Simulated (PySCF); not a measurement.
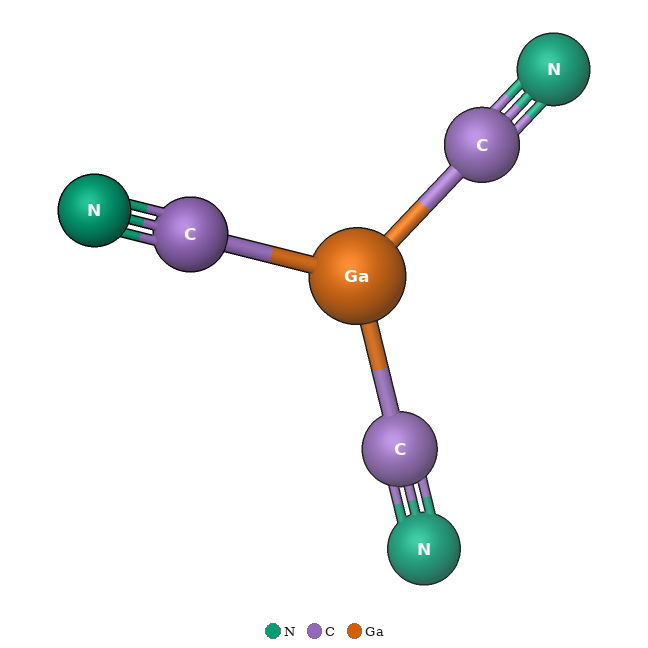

The geometry was computed by an optimisation with GFN2-xTB. No frequency run is at hand to confirm it as a minimum. Level of theory: PBE0/def2-SVPD, gas phase (PySCF 2.14.0). Excitations: vertical, linear response.

Q: Estimate the lowest vertical singlet excitation.

A: 5.32 eV.

Q: Give the brightest of the 8 lowest singlets at this level.

A: 5.79 eV.

Q: What is the mean static polarisability?

A: 67.5 bohr³.

Q: Give the HOMO energy (Kohn–Sham orbital) at this level.

A: −10.90 eV.

The geometry is semi-empirical. Around Ga such bond lengths and angles can be off by a tenth of an ångström or more and by several degrees, and values that hang on the shape move with them.

Cost: the TDDFT PBE0/def2-SVPD run behind this (7 atoms in its input) needed 18 s of wall time on one thread (processor not recorded).
